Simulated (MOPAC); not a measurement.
# Si2H2ClF3 (SMILES F[Si](F)(F)[SiH2]Cl) at PM3

Aim: the adiabatic ionisation energy of Si2H2ClF3 at PM3, from 2 runs. 

Program for the calculation: MOPAC 23.2.5.

2 further runs of the same task are left out: 1 that didn't finish, 1 set aside as unsound or not needed.

## (1) Starting point

The species is Si2H2ClF3 (8 atoms), meant as a singlet with charge 0. SMILES: `F[Si](F)(F)[SiH2]Cl`. All atoms were displaced at random from a relaxed shape. The run starts from this shape.

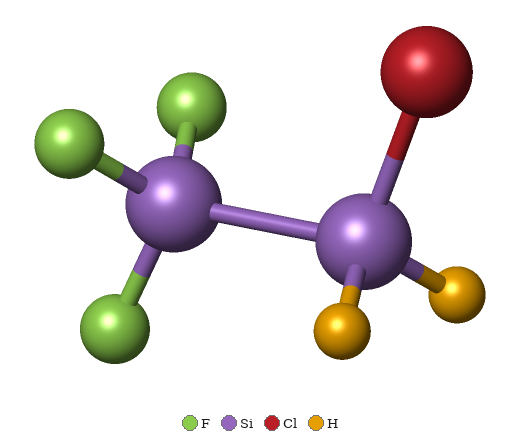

Viewed from a chosen angle; fluorine green, silicon purple, chlorine red, hydrogen amber.

## (2) A geometry optimisation at PM3

Contents of job.mop:

```
PM3 BONDS GNORM=0.05 CYCLES=300 MULLIK DISP AUX(PRECISION=6) T=10M THREADS=1
optimise of ClF3H2Si2

F      0.031502    -1.518441     1.662424
Si     0.657061    -0.885831     0.359071
F      2.091463    -0.353262     0.774605
F      0.889573    -2.041652    -0.672597
Si    -0.684468     0.806814    -0.506102
Cl    -0.863711     2.252870     0.925935
H     -0.044560     1.399322    -1.718871
H     -2.001275     0.263853    -0.846315
```

Run with:

```bash
$ mopac job.mop
```

job.out:

```text
MOPAC v23.2.5
PM3 CALCULATION RESULTS

 *  PM3        - The PM3 Hamiltonian to be used
 *  THREADS=1  - MULTI-THREADING NOT USED
 *  CYCLES=    - DO A MAXIMUM OF 300 STEPS
 *  GNORM      - EXIT WHEN GRADIENT NORM DROPS BELOW 0.050
 *  AUX        - OUTPUT AUXILIARY INFORMATION
 *  DISP       - PRINT DISPERSION AND HYDROGEN BOND ENERGIES
 *  BONDS      - FINAL BOND-ORDER MATRIX TO BE PRINTED
 *  MULLIK     - THE MULLIKEN ANALYSIS TO BE PERFORMED
PM3 BONDS GNORM=0.05 CYCLES=300 MULLIK DISP AUX(PRECISION=6) T=10M THREADS=1
 optimise of ClF3H2Si2

   ATOM   CHEMICAL          X               Y               Z
  NUMBER   SYMBOL      (ANGSTROMS)     (ANGSTROMS)     (ANGSTROMS)

     1       F          0.03150200  *  -1.51844100  *   1.66242400  *
     2      Si          0.65706100  *  -0.88583100  *   0.35907100  *
     3       F          2.09146300  *  -0.35326200  *   0.77460500  *
     4       F          0.88957300  *  -2.04165200  *  -0.67259700  *
     5      Si         -0.68446800  *   0.80681400  *  -0.50610200  *
     6      Cl         -0.86371100  *   2.25287000  *   0.92593500  *
     7       H         -0.04456000  *   1.39932200  *  -1.71887100  *
     8       H         -2.00127500  *   0.26385300  *  -0.84631500  *

          CARTESIAN COORDINATES

    NO.       ATOM           X           Y           Z

     1         F          0.0315     -1.5184      1.6624
     2        Si          0.6571     -0.8858      0.3591
     3         F          2.0915     -0.3533      0.7746
     4         F          0.8896     -2.0417     -0.6726
     5        Si         -0.6845      0.8068     -0.5061
     6        Cl         -0.8637      2.2529      0.9259
     7         H         -0.0446      1.3993     -1.7189
     8         H         -2.0013      0.2639     -0.8463

           Empirical Formula: H2 F3 Si2 Cl  =     8 atoms

      MOLECULAR POINT GROUP   :   Cs

      RHF CALCULATION, NO. OF DOUBLY OCCUPIED LEVELS = 19

          Geometry optimization using EF

          DIAGONAL MATRIX USED AS START HESSIAN

 CYCLE:     1 TIME:   0.008 TIME LEFT: 10.00M  GRAD.:    45.924 HEAT: -307.0254
 CYCLE:     2 TIME:   0.000 TIME LEFT: 10.00M  GRAD.:    46.083 HEAT: -308.2703
 CYCLE:     3 TIME:   0.008 TIME LEFT: 10.00M  GRAD.:    29.712 HEAT: -309.1334
 CYCLE:     4 TIME:   0.000 TIME LEFT: 10.00M  GRAD.:    48.645 HEAT: -309.1682
 CYCLE:     5 TIME:   0.008 TIME LEFT: 10.00M  GRAD.:    26.653 HEAT: -309.7828
 CYCLE:     6 TIME:   0.000 TIME LEFT: 10.00M  GRAD.:    19.423 HEAT: -310.1383
 CYCLE:     7 TIME:   0.000 TIME LEFT: 10.00M  GRAD.:     8.459 HEAT: -310.4519
 CYCLE:     8 TIME:   0.008 TIME LEFT: 10.00M  GRAD.:     9.409 HEAT: -310.6984
 CYCLE:     9 TIME:   0.000 TIME LEFT: 10.00M  GRAD.:    11.513 HEAT: -310.9293
 CYCLE:    10 TIME:   0.008 TIME LEFT: 10.00M  GRAD.:     5.888 HEAT: -311.0767
 CYCLE:    11 TIME:   0.000 TIME LEFT: 10.00M  GRAD.:     2.880 HEAT: -311.1403
 CYCLE:    12 TIME:   0.000 TIME LEFT: 10.00M  GRAD.:     2.372 HEAT: -311.1585
 CYCLE:    13 TIME:   0.008 TIME LEFT: 10.00M  GRAD.:     1.862 HEAT: -311.1684
 CYCLE:    14 TIME:   0.000 TIME LEFT: 10.00M  GRAD.:     1.664 HEAT: -311.1789
 CYCLE:    15 TIME:   0.008 TIME LEFT: 10.00M  GRAD.:     1.782 HEAT: -311.1874
 CYCLE:    16 TIME:   0.000 TIME LEFT: 10.00M  GRAD.:     1.647 HEAT: -311.1951
 CYCLE:    17 TIME:   0.000 TIME LEFT: 10.00M  GRAD.:     1.366 HEAT: -311.2023
 CYCLE:    18 TIME:   0.008 TIME LEFT: 10.00M  GRAD.:     1.292 HEAT: -311.2072
 CYCLE:    19 TIME:   0.000 TIME LEFT: 10.00M  GRAD.:     2.053 HEAT: -311.2175
 CYCLE:    20 TIME:   0.008 TIME LEFT: 10.00M  GRAD.:     1.082 HEAT: -311.2213
 CYCLE:    21 TIME:   0.000 TIME LEFT: 10.00M  GRAD.:     0.461 HEAT: -311.2233
 CYCLE:    22 TIME:   0.000 TIME LEFT: 10.00M  GRAD.:     0.436 HEAT: -311.2243
 CYCLE:    23 TIME:   0.008 TIME LEFT: 10.00M  GRAD.:     0.189 HEAT: -311.2251
 CYCLE:    24 TIME:   0.000 TIME LEFT: 10.00M  GRAD.:     0.166 HEAT: -311.2253
 CYCLE:    25 TIME:   0.000 TIME LEFT: 10.00M  GRAD.:     0.126 HEAT: -311.2251
 CYCLE:    26 TIME:   0.008 TIME LEFT: 10.00M  GRAD.:     0.093 HEAT: -311.2254
 CYCLE:    27 TIME:   0.000 TIME LEFT: 10.00M  GRAD.:     0.088 HEAT: -311.2254
 CYCLE:    28 TIME:   0.000 TIME LEFT: 10.00M  GRAD.:     0.079 HEAT: -311.2254
 CYCLE:    29 TIME:   0.008 TIME LEFT: 10.00M  GRAD.:     0.375 HEAT: -311.2235
 CYCLE:    30 TIME:   0.000 TIME LEFT: 10.00M  GRAD.:     0.055 HEAT: -311.2255
 CYCLE:    31 TIME:   0.008 TIME LEFT: 10.00M  GRAD.:     0.050 HEAT: -311.2255

     GRADIENT =  0.04992 IS LESS THAN CUTOFF =  0.05000

 -------------------------------------------------------------------------------
 PM3 BONDS GNORM=0.05 CYCLES=300 MULLIK DISP AUX(PRECISION=6) T=10M THREADS=1
 optimise of ClF3H2Si2

     GEOMETRY OPTIMISED USING EIGENVECTOR FOLLOWING (EF).
     SCF FIELD WAS ACHIEVED

                              PM3 CALCULATION

          FINAL HEAT OF FORMATION =       -311.22547 KCAL/MOL =   -1302.16735 KJ/MOL

          TOTAL ENERGY            =     -41984.01704 KCAL/MOL = ELECTRONIC ENERGY + CORE-CORE REPULSION
          ENERGY OF ATOMS         =      41672.79157 KCAL/MOL
                              SUM =       -311.22547 KCAL/MOL
          DISPERSION ENERGY       =          0.00000 KCAL/MOL
                              SUM =       -311.22547 KCAL/MOL = FINAL HEAT OF FORMATION

          TOTAL ENERGY            =      -1820.59929 EV
          ELECTRONIC ENERGY       =      -4380.75043 EV
          CORE-CORE REPULSION     =       2560.15114 EV
          COSMO AREA              =        148.63 SQUARE ANGSTROMS
          COSMO VOLUME            =        145.09 CUBIC ANGSTROMS

          GRADIENT NORM           =          0.04992          =       0.01765 PER ATOM
          IONIZATION POTENTIAL    =          9.399145 EV
          HOMO LUMO ENERGIES (EV) =         -9.399 -1.900
          NO. OF FILLED LEVELS    =         19
          MOLECULAR WEIGHT        =        150.6350         POINT GROUP:  Cs

          MOLECULAR DIMENSIONS (Angstroms)

            Atom       Atom       Distance
           Cl     6    F     4     5.14226
            H     8    F     3     4.25735
            H     7    F     1     4.02914

          SCF CALCULATIONS        =         34

          WALL-CLOCK TIME         =      0.117 SECONDS
          COMPUTATION TIME        =      0.073 SECONDS

   ATOM   CHEMICAL          X               Y               Z
  NUMBER   SYMBOL      (ANGSTROMS)     (ANGSTROMS)     (ANGSTROMS)

     1       F          0.11166758  *  -1.66026025  *   1.67622832  *
     2      Si          0.70599719  *  -0.93796493  *   0.39182186  *
     3       F          2.17101990  *  -0.47566597  *   0.79747279  *
     4       F          0.90575399  *  -2.08752576  *  -0.68911279  *
     5      Si         -0.72453974  *   0.88824006  *  -0.49865389  *
     6      Cl         -0.98217655  *   2.43279140  *   0.87464081  *
     7       H         -0.09163435  *   1.44925628  *  -1.72039426  *
     8       H         -2.06209373  *   0.33852052  *  -0.84028456  *

                             CARTESIAN COORDINATES

   1    F        0.111667578    -1.660260253     1.676228318
   2   Si        0.705997192    -0.937964927     0.391821858
   3    F        2.171019896    -0.475665966     0.797472788
   4    F        0.905753992    -2.087525764    -0.689112793
   5   Si       -0.724539735     0.888240063    -0.498653892
   6   Cl       -0.982176550     2.432791401     0.874640809
   7    H       -0.091634355     1.449256278    -1.720394258
   8    H       -2.062093728     0.338520523    -0.840284561

           Empirical Formula: H2 F3 Si2 Cl  =     8 atoms

      MOLECULAR POINT GROUP   :   Cs

                  EIGENVALUES
 -55.08905 -22.99609 -21.67369 -21.66408 -17.76482 -16.88658 -16.49531 -16.48087
 -15.76665 -15.73584 -15.64504 -15.56648 -15.29768 -15.29637 -12.91451 -12.43593
 -11.49590 -10.46896  -9.39914  -1.89982  -0.21440   0.90657   1.23209   1.65769
   1.84077   1.93692

              NET ATOMIC CHARGES AND DIPOLE CONTRIBUTIONS

  ATOM NO.   TYPE          CHARGE      No. of ELECS.   s-Pop       p-Pop
    1          F          -0.293442        7.2934     1.60889     5.68455
    2         Si           0.934113        3.0659     0.92717     2.13871
    3          F          -0.293314        7.2933     1.60881     5.68450
    4          F          -0.296687        7.2967     1.61035     5.68634
    5         Si           0.495750        3.5043     1.02912     2.47513
    6         Cl          -0.279024        7.2790     1.97090     5.30813
    7          H          -0.133736        1.1337     1.13374
    8          H          -0.133660        1.1337     1.13366
 DIPOLE           X         Y         Z       TOTAL
 POINT-CHG.    -0.365    -0.517    -1.461     1.592
 HYBRID        -0.202     0.100    -0.330     0.400
 SUM           -0.568    -0.417    -1.791     1.924

          ATOMIC ORBITAL ELECTRON POPULATIONS

     Atom    s        px        py        pz
    1  F   1.60889   1.93479   1.91464   1.83511
    2 Si   0.92717   0.71269   0.75753   0.66850
    3  F   1.60881   1.79666   1.94596   1.94189
    4  F   1.61035   1.95274   1.85664   1.87696
    5 Si   1.02912   0.88906   0.80004   0.78603
    6 Cl   1.97090   1.96734   1.63131   1.70948
    7  H   1.13374
    8  H   1.13366

          BONDING CONTRIBUTION OF EACH M.O.

  0.1593  1.6520  1.5002  1.4984  0.6636  0.0611  0.0740  0.0704  0.2054  0.0923
  1.4721  0.0920  0.2885  0.2850  1.5417  1.6057  0.5777  0.4617  1.2460 -2.2632
 -1.7967 -1.9441 -1.9108 -1.7891 -1.9607 -1.8825

            (VALENCIES)   BOND ORDERS

     1  F     (1.033)     2 Si 0.915     3  F 0.043     4  F 0.043     5 Si 0.026

     2 Si     (3.676)     3  F 0.915     1  F 0.915     4  F 0.911     5 Si 0.896     6 Cl 0.028

     3  F     (1.033)     2 Si 0.915     1  F 0.043     4  F 0.043     5 Si 0.026

     4  F     (1.028)     2 Si 0.911     1  F 0.043     3  F 0.043     5 Si 0.025

     5 Si     (3.822)     7  H 0.959     8  H 0.959     6 Cl 0.931     2 Si 0.896     3  F 0.026     1  F 0.026
                          4  F 0.025

     6 Cl     (0.991)     5 Si 0.931     2 Si 0.028     7  H 0.012     8  H 0.012

     7  H     (0.982)     5 Si 0.959     6 Cl 0.012

     8  H     (0.982)     5 Si 0.959     6 Cl 0.012

           MULLIKEN POPULATION ANALYSIS

        MULLIKEN POPULATIONS AND CHARGES

      NO.  ATOM   POPULATION      CHARGE
        1    F     7.316268     -0.316268
        2   Si     2.989517      1.010483
        3    F     7.316144     -0.316144
        4    F     7.319448     -0.319448
        5   Si     3.308399      0.691601
        6   Cl     7.390480     -0.390480
        7    H     1.179907     -0.179907
        8    H     1.179836     -0.179836

 *                    *
 * JOB ENDED NORMALLY *
 *                    *

 TOTAL JOB TIME:             0.12 SECONDS

 == MOPAC DONE ==
```

It took 0.14 s on 1 thread of Arm Neoverse N1, shared host.

The path in brief:

| step | energy from the first frame kept (eV) | largest force (eV/Å) |
| --- | --- | --- |
| 0 | 0.0000 | 1.3046 |
| 2 | -0.0914 | 0.7489 |
| 4 | -0.1196 | 0.6594 |
| 6 | -0.1486 | 0.1893 |
| 8 | -0.1693 | 0.2647 |
| 10 | -0.1784 | 0.0750 |
| 12 | -0.1797 | 0.0370 |
| 14 | -0.1805 | 0.0351 |
| 16 | -0.1811 | 0.0295 |
| 18 | -0.1818 | 0.0452 |
| 20 | -0.1820 | 0.0099 |
| 22 | -0.1821 | 0.0040 |
| 24 | -0.1821 | 0.0029 |
| 26 | -0.1821 | 0.0016 |
| 28 | -0.1820 | 0.0095 |
| 30 | -0.1821 | 0.0013 |

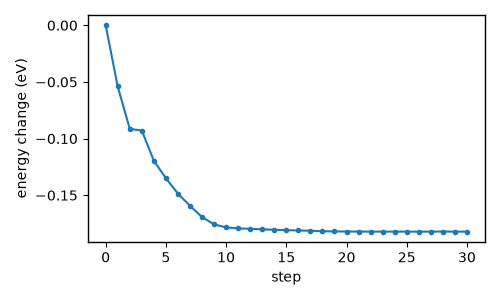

Energy along the run.

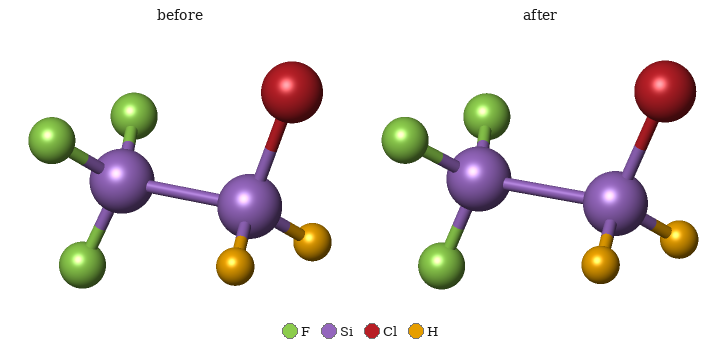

Before and after, at one scale.

After the run. Bond lengths: F1–Si2 1.589 Å, Si2–F3 1.589 Å, Si2–F4 1.591 Å, Si2–Si5 2.485 Å, Si5–Cl6 2.083 Å, Si5–H7 1.486 Å, Si5–H8 1.486 Å. Some angles: F1–Si2–F3 105.7°, F1–Si2–F4 105.5°, F1–Si2–Si5 114.1°, F3–Si2–F4 105.5°, F3–Si2–Si5 114.1°, F4–Si2–Si5 111.1°, Si2–Si5–Cl6 112.3°, Si2–Si5–H7 109.1°, Si2–Si5–H8 109.2°, Cl6–Si5–H7 108.4°.

(Part 1 of 2 ends here.)
